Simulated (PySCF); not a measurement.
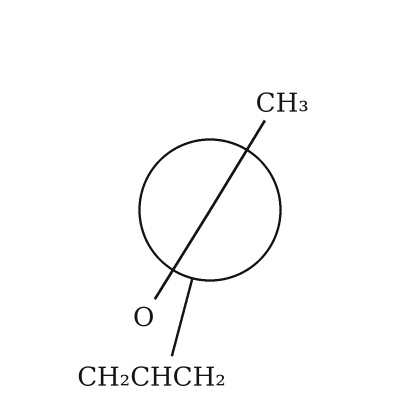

A Newman projection along the C–O bond, carbon in front; angles are drawn as computed, but eclipsed bonds slightly apart. Computed geometry: PBE0-D3(BJ)/def2-SVP optimisation. No frequency run is at hand to confirm it as a minimum.

### Which molecule is it?

C5H8O2, C=CCOC(C)=O

### What is the torsion angle from the front O to the back CH2CHCH2? The sign is positive where the front bond must turn clockwise to cover the back bond.

−4°, synperiplanar (eclipsed).

The PBE0-D3(BJ)/def2-SVP geometry optimisation behind this (15 atoms in its input) took 68 s of wall time on one thread (processor not recorded).
